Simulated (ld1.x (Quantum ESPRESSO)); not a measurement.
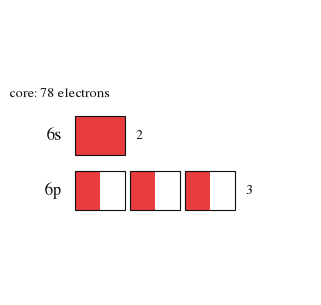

The valence shells of the reference configuration: a box for each of the 2l + 1 orbitals, shaded by the share of the shell that is filled, with the electron count at the right.

## Run report: Bi, pseudopotential generation (part 1 of 2)

- system: bismuth (Bi, Z = 83), core [Xe] 4f14 5d10, reference valence 6s2 6p3, valence charge 5.
- method: TM potential, LDA (PZ), scalar-relativistic, made with ld1.x (Quantum ESPRESSO) 7.5

The input:
```
 &input
   title='Bi', zed=83., rel=1, dft='PZ', iswitch=3,
   config='[Xe] 4f14 5d10 6s2 6p3',
   nld=2, rlderiv=2.00, eminld=-3.0, emaxld=5.0, deld=0.02
 /
 &inputp
   pseudotype=2, tm=.true., lloc=-2, rcloc=1.30,
   nlcc=.false.,
   file_pseudopw='Bi.UPF', file_wfcaegen='ae.wfc', file_wfcncgen='nc.wfc', file_beta='beta', file_chi='chi'
 /
2
6S  1  0   2.00   0.00  1.85  1.85  0.0
6P  2  1   3.00   0.00  1.75  1.75  0.0
 &test
   configts(1)='6s2 6p3'
 /
```

Input of the test run:
```
 &input
   title='Bi', zed=83., rel=1, dft='PZ', iswitch=2,
   config='[Xe] 4f14 5d10 6s2 6p3'
 /
 &test
   file_pseudo='Bi.UPF', nconf=10,
   configts(1)='6s2 6p3',
   configts(2)='6s2 6p2',
   configts(3)='6s2 6p1',
   configts(4)='6s2 6p0',
   configts(5)='6s2 6p2.5',
   configts(6)='6s0 6p5',
   configts(7)='6s2 6p3.3',
   configts(8)='6s1 6p4',
   configts(9)='6s2 6p3', lsdts(9)=1,
   configts(10)='6s2 6p2', lsdts(10)=1
 /
```

Hardware: 1 CPU thread, shared host.

Command:
```bash
ld1.x < Bi.in > Bi.out
```

The program's output:
```
     Program LD1 v.7.5
     --------------------------- All-electron run ----------------------------

     Bi
     scalar relativistic calculation

     atomic number is 83.00
     dft =PZ   lsd =0 sic =0 latt =0  beta=0.20 tr2=1.0E-14
     Exchange-correlation= PZ
                           (   1   1   0   0   0   0   0)
     mesh =1283 r(mesh) = 100.09897 a.u. xmin = -7.00 dx = 0.01250
     1 Ry =  13.60569312 eV, c = 137.03599908

     n l     nl                  e(Ry)          e(Ha)          e(eV)
     1 0     1S 1( 2.00)     -6660.3049     -3330.1524    -90618.0646
     2 0     2S 1( 2.00)     -1196.7640      -598.3820    -16282.8042
     2 1     2P 1( 6.00)     -1023.9131      -511.9565    -13931.0471
     3 0     3S 1( 2.00)      -288.8585      -144.4292     -3930.1197
     3 1     3P 1( 6.00)      -239.4950      -119.7475     -3258.4952
     4 0     4S 1( 2.00)       -66.2436       -33.1218      -901.2901
     4 1     4P 1( 6.00)       -50.0695       -25.0347      -681.2301
     3 2     3D 1(10.00)      -189.8974       -94.9487     -2583.6851
     5 0     5S 1( 2.00)       -11.6146        -5.8073      -158.0248
     5 1     5P 1( 6.00)        -7.0526        -3.5263       -95.9551
     4 2     4D 1(10.00)       -31.5972       -15.7986      -429.9012
     4 3     4F 1(14.00)       -11.2417        -5.6209      -152.9513
     5 2     5D 1(10.00)        -1.9979        -0.9989       -27.1825
     6 0     6S 1( 2.00)        -1.0849        -0.5424       -14.7601
     6 1     6P 1( 3.00)        -0.3509        -0.1755        -4.7745

     final scf error:  4.3E-15 reached in  32 iterations

     Etot =  -43038.636449 Ry,  -21519.318224 Ha, -585570.479956 eV

     Ekin =   48824.772900 Ry,   24412.386450 Ha,  664294.876876 eV
     Encl = -107620.615714 Ry,  -53810.307857 Ha,-1464253.071117 eV
     Eh   =   16523.507501 Ry,    8261.753750 Ha,  224813.772369 eV
     Exc  =    -766.301135 Ry,    -383.150568 Ha,  -10426.058084 eV

     normalization and overlap integrals

     s(1S/1S) =  1.000000  <r> =   0.0158  <r2> =    0.0003  r(max) =   0.0096
     s(2S/2S) =  1.000000  <r> =   0.0665  <r2> =    0.0052  r(max) =   0.0561
     s(2P/2P) =  1.000000  <r> =   0.0606  <r2> =    0.0045  r(max) =   0.0471
     s(3S/3S) =  1.000000  <r> =   0.1717  <r2> =    0.0337  r(max) =   0.1582
     s(3P/3P) =  1.000000  <r> =   0.1738  <r2> =    0.0350  r(max) =   0.1582
     s(4S/4S) =  1.000000  <r> =   0.3773  <r2> =    0.1606  r(max) =   0.3565
     s(4P/4P) =  1.000000  <r> =   0.4029  <r2> =    0.1844  r(max) =   0.3748
     s(3D/3D) =  1.000000  <r> =   0.1575  <r2> =    0.0290  r(max) =   0.1295
     s(5S/5S) =  1.000000  <r> =   0.8299  <r2> =    0.7716  r(max) =   0.7739
     s(5P/5P) =  1.000000  <r> =   0.9475  <r2> =    1.0123  r(max) =   0.8553
     s(4D/4D) =  1.000000  <r> =   0.4227  <r2> =    0.2062  r(max) =   0.3795
     s(4F/4F) =  1.000000  <r> =   0.4411  <r2> =    0.2322  r(max) =   0.3434
     s(5D/5D) =  1.000000  <r> =   1.2360  <r2> =    1.7707  r(max) =   1.0316
     s(6S/6S) =  1.000000  <r> =   2.1663  <r2> =    5.3160  r(max) =   1.8564
     s(6P/6P) =  1.000000  <r> =   3.0419  <r2> =   10.7260  r(max) =   2.4441

     ------------------------ End of All-electron run ------------------------

     --------------------- Generating NC pseudopotential ---------------------

      Generating local potential from pseudized AE potential:
      Matching radius rcloc =   1.3000
      Enforcing V''(0)=0 (lloc=-2)

      Local pseudo, rcloc= 1.292 Estimated cut-off energy=    19.16 Ry

      Wfc   6S  rcut= 1.833  Using Troullier-Martins method

      Wfc   6P  rcut= 1.744  Using Troullier-Martins method

     ------------------- End of pseudopotential generation -------------------

     --------------------------- All-electron run ----------------------------

     Bi
     scalar relativistic calculation

     atomic number is 83.00
     dft =PZ   lsd =0 sic =0 latt =0  beta=0.20 tr2=1.0E-14
     Exchange-correlation= PZ
                           (   1   1   0   0   0   0   0)
     mesh =1283 r(mesh) = 100.09897 a.u. xmin = -7.00 dx = 0.01250
     1 Ry =  13.60569312 eV, c = 137.03599908

     n l     nl                  e(Ry)          e(Ha)          e(eV)
     1 0     1S 1( 2.00)     -6660.3049     -3330.1524    -90618.0646
     2 0     2S 1( 2.00)     -1196.7640      -598.3820    -16282.8042
     2 1     2P 1( 6.00)     -1023.9131      -511.9565    -13931.0471
     3 0     3S 1( 2.00)      -288.8585      -144.4292     -3930.1197
     3 1     3P 1( 6.00)      -239.4950      -119.7475     -3258.4952
     4 0     4S 1( 2.00)       -66.2436       -33.1218      -901.2901
     4 1     4P 1( 6.00)       -50.0695       -25.0347      -681.2301
     3 2     3D 1(10.00)      -189.8974       -94.9487     -2583.6851
     5 0     5S 1( 2.00)       -11.6146        -5.8073      -158.0248
     5 1     5P 1( 6.00)        -7.0526        -3.5263       -95.9551
     4 2     4D 1(10.00)       -31.5972       -15.7986      -429.9012
     4 3     4F 1(14.00)       -11.2417        -5.6209      -152.9513
     5 2     5D 1(10.00)        -1.9979        -0.9989       -27.1825
     6 0     6S 1( 2.00)        -1.0849        -0.5424       -14.7601
     6 1     6P 1( 3.00)        -0.3509        -0.1755        -4.7745

     final scf error:  4.3E-15 reached in  32 iterations

     Etot =  -43038.636449 Ry,  -21519.318224 Ha, -585570.479956 eV

     Ekin =   48824.772900 Ry,   24412.386450 Ha,  664294.876876 eV
     Encl = -107620.615714 Ry,  -53810.307857 Ha,-1464253.071117 eV
     Eh   =   16523.507501 Ry,    8261.753750 Ha,  224813.772369 eV
     Exc  =    -766.301135 Ry,    -383.150568 Ha,  -10426.058084 eV

     normalization and overlap integrals

     s(1S/1S) =  1.000000  <r> =   0.0158  <r2> =    0.0003  r(max) =   0.0096
     s(2S/2S) =  1.000000  <r> =   0.0665  <r2> =    0.0052  r(max) =   0.0561
     s(2P/2P) =  1.000000  <r> =   0.0606  <r2> =    0.0045  r(max) =   0.0471
     s(3S/3S) =  1.000000  <r> =   0.1717  <r2> =    0.0337  r(max) =   0.1582
     s(3P/3P) =  1.000000  <r> =   0.1738  <r2> =    0.0350  r(max) =   0.1582
     s(4S/4S) =  1.000000  <r> =   0.3773  <r2> =    0.1606  r(max) =   0.3565
     s(4P/4P) =  1.000000  <r> =   0.4029  <r2> =    0.1844  r(max) =   0.3748
     s(3D/3D) =  1.000000  <r> =   0.1575  <r2> =    0.0290  r(max) =   0.1295
     s(5S/5S) =  1.000000  <r> =   0.8299  <r2> =    0.7716  r(max) =   0.7739
     s(5P/5P) =  1.000000  <r> =   0.9475  <r2> =    1.0123  r(max) =   0.8553
     s(4D/4D) =  1.000000  <r> =   0.4227  <r2> =    0.2062  r(max) =   0.3795
     s(4F/4F) =  1.000000  <r> =   0.4411  <r2> =    0.2322  r(max) =   0.3434
     s(5D/5D) =  1.000000  <r> =   1.2360  <r2> =    1.7707  r(max) =   1.0316
     s(6S/6S) =  1.000000  <r> =   2.1663  <r2> =    5.3160  r(max) =   1.8564
     s(6P/6P) =  1.000000  <r> =   3.0419  <r2> =   10.7260  r(max) =   2.4441

     ------------------------ End of All-electron run ------------------------

     Computing logarithmic derivative in   1.98860
     Computing logarithmic derivative in   1.98860
     Computing the partial wave expansion
     R is outside the sphere for l=    0 j= 0.00
     R is outside the sphere for l=    1 j= 0.00

     ---------------------- Testing the pseudopotential ----------------------

     Bi
     scalar relativistic calculation

     atomic number is 83.00   valence charge is  5.00
     dft =PZ   lsd =0 sic =0 latt =0  beta=0.20 tr2=1.0E-14
     mesh =1283 r(mesh) = 100.09897 xmin = -7.00 dx = 0.01250

     n l     nl             e AE (Ry)        e PS (Ry)    De AE-PS (Ry)
     1 0     6S   1( 2.00)       -1.08485       -1.08486        0.00001
     2 1     6P   1( 3.00)       -0.35092       -0.35091       -0.00001

     eps = 1.6E-17  iter =  6

     Etot =  -43038.636449 Ry,  -21519.318224 Ha, -585570.479956 eV
     Etotps =   -10.909545 Ry,      -5.454773 Ha,    -148.431928 eV

     Ekin =       3.571759 Ry,       1.785880 Ha,      48.596261 eV
     Encl =     -24.174612 Ry,     -12.087306 Ha,    -328.912353 eV
     Ehrt =       8.414065 Ry,       4.207033 Ha,     114.479193 eV
     Ecxc =      -2.401227 Ry,      -1.200614 Ha,     -32.670360 eV
     Epseu=       3.680469 Ry,       1.840235 Ha,      50.075332 eV

     ---------------------- End of pseudopotential test ----------------------
```

Output of the test run (extracts):
```
     ---------------------- Testing the pseudopotential ----------------------

     Bi
     scalar relativistic calculation

     atomic number is 83.00   valence charge is  5.00
     dft =PZ   lsd =0 sic =0 latt =0  beta=0.20 tr2=1.0E-14
     mesh =1283 r(mesh) = 100.09897 xmin = -7.00 dx = 0.01250

     n l     nl             e AE (Ry)        e PS (Ry)    De AE-PS (Ry)
     1 0     6S   1( 2.00)       -1.08485       -1.08486        0.00001
     2 1     6P   1( 3.00)       -0.35092       -0.35091       -0.00001

     eps = 4.4E-16  iter =  6

     Etot =  -43038.636448 Ry,  -21519.318224 Ha, -585570.479947 eV
     Etotps =   -10.909546 Ry,      -5.454773 Ha,    -148.431929 eV

     Ekin =       3.571759 Ry,       1.785880 Ha,      48.596259 eV
     Encl =     -24.174612 Ry,     -12.087306 Ha,    -328.912352 eV
     Ehrt =       8.414065 Ry,       4.207033 Ha,     114.479193 eV
     Ecxc =      -2.401227 Ry,      -1.200614 Ha,     -32.670360 eV
     Epseu=       3.680469 Ry,       1.840234 Ha,      50.075332 eV

     ---------------------- End of pseudopotential test ----------------------

     ---------------------- Testing the pseudopotential ----------------------

     Bi
     scalar relativistic calculation

     atomic number is 83.00   valence charge is  5.00
     dft =PZ   lsd =0 sic =0 latt =0  beta=0.20 tr2=1.0E-14
     mesh =1283 r(mesh) = 100.09897 xmin = -7.00 dx = 0.01250

     n l     nl             e AE (Ry)        e PS (Ry)    De AE-PS (Ry)
     1 0     6S   1( 2.00)       -1.65030       -1.65926        0.00896  !
     2 1     6P   1( 2.00)       -0.86131       -0.86351        0.00220

     eps = 1.1E-15  iter = 16

     Etot =  -43038.037148 Ry,  -21519.018574 Ha, -585562.326052 eV
     Etotps =   -10.308481 Ry,      -5.154241 Ha,    -140.254033 eV
     dEtot_ae =       0.599300 Ry
     dEtot_ps =       0.601064 Ry,   Delta E=      -0.001764 Ry

     Ekin =       2.990030 Ry,       1.495015 Ha,      40.681428 eV
     Encl =     -20.500590 Ry,     -10.250295 Ha,    -278.924738 eV
     Ehrt =       5.855511 Ry,       2.927756 Ha,      79.668288 eV
     Ecxc =      -1.957023 Ry,      -0.978512 Ha,     -26.626656 eV
     Epseu=       3.303591 Ry,       1.651795 Ha,      44.947644 eV

     ---------------------- End of pseudopotential test ----------------------

     ---------------------- Testing the pseudopotential ----------------------

     Bi
     scalar relativistic calculation

     atomic number is 83.00   valence charge is  5.00
     dft =PZ   lsd =0 sic =0 latt =0  beta=0.20 tr2=1.0E-14
     mesh =1283 r(mesh) = 100.09897 xmin = -7.00 dx = 0.01250

     n l     nl             e AE (Ry)        e PS (Ry)    De AE-PS (Ry)
     1 0     6S   1( 2.00)       -2.28735       -2.29610        0.00875  !
     2 1     6P   1( 1.00)       -1.43682       -1.43323       -0.00359

     eps = 4.1E-16  iter =  9

     Etot =  -43036.893107 Ry,  -21518.446553 Ha, -585546.760575 eV
     Etotps =    -9.163643 Ry,      -4.581821 Ha,    -124.677708 eV
     dEtot_ae =       1.743342 Ry
     dEtot_ps =       1.745903 Ry,   Delta E=      -0.002561 Ry

     Ekin =       2.360437 Ry,       1.180219 Ha,      32.115386 eV
     Encl =     -16.636872 Ry,      -8.318436 Ha,    -226.356174 eV
     Ehrt =       3.581279 Ry,       1.790639 Ha,      48.725777 eV
     Ecxc =      -1.463643 Ry,      -0.731822 Ha,     -19.913880 eV
     Epseu=       2.995157 Ry,       1.497578 Ha,      40.751183 eV

     ---------------------- End of pseudopotential test ----------------------

     ---------------------- Testing the pseudopotential ----------------------

     Bi
     scalar relativistic calculation

     atomic number is 83.00   valence charge is  5.00
     dft =PZ   lsd =0 sic =0 latt =0  beta=0.20 tr2=1.0E-14
     mesh =1283 r(mesh) = 100.09897 xmin = -7.00 dx = 0.01250

     n l     nl             e AE (Ry)        e PS (Ry)    De AE-PS (Ry)
     1 0     6S   1( 2.00)       -2.97501       -2.96914       -0.00587  !
     2 1     6P   1( 0.00)       -2.05662       -2.03033       -0.02628  !

     eps = 9.2E-16  iter =  7

     Etot =  -43035.150097 Ry,  -21517.575048 Ha, -585523.045715 eV
     Etotps =    -7.432664 Ry,      -3.716332 Ha,    -101.126542 eV
     dEtot_ae =       3.486352 Ry
     dEtot_ps =       3.476882 Ry,   Delta E=       0.009470 Ry

     Ekin =       1.572118 Ry,       0.786059 Ha,      21.389755 eV
     Encl =     -12.579162 Ry,      -6.289581 Ha,    -171.148217 eV
     Ehrt =       1.787242 Ry,       0.893621 Ha,      24.316660 eV
     Ecxc =      -0.967906 Ry,      -0.483953 Ha,     -13.169033 eV
     Epseu=       2.755045 Ry,       1.377522 Ha,      37.484293 eV

     ---------------------- End of pseudopotential test ----------------------

     ---------------------- Testing the pseudopotential ----------------------

     Bi
     scalar relativistic calculation

     atomic number is 83.00   valence charge is  5.00
     dft =PZ   lsd =0 sic =0 latt =0  beta=0.20 tr2=1.0E-14
     mesh =1283 r(mesh) = 100.09897 xmin = -7.00 dx = 0.01250

     n l     nl             e AE (Ry)        e PS (Ry)    De AE-PS (Ry)
     1 0     6S   1( 2.00)       -1.35676       -1.36212        0.00536  !
     2 1     6P   1( 2.50)       -0.59633       -0.59801        0.00168

     eps = 3.0E-15  iter = 12

     Etot =  -43038.400655 Ry,  -21519.200327 Ha, -585567.271810 eV
     Etotps =   -10.673193 Ry,      -5.336596 Ha,    -145.216188 eV
     dEtot_ae =       0.235794 Ry
     dEtot_ps =       0.236353 Ry,   Delta E=      -0.000559 Ry

     Ekin =       3.279221 Ry,       1.639610 Ha,      44.616068 eV
     Encl =     -22.364271 Ry,     -11.182136 Ha,    -304.281410 eV
     Ehrt =       7.116549 Ry,       3.558275 Ha,      96.825583 eV
     Ecxc =      -2.188464 Ry,      -1.094232 Ha,     -29.775569 eV
     Epseu=       3.483773 Ry,       1.741886 Ha,      47.399140 eV

     ---------------------- End of pseudopotential test ----------------------
```

(Continued in part 2.) Outcome of the run: generated, with a ghost state.

Run time: the run behind this took 2.4 s (wall time) on one thread (processor not recorded).
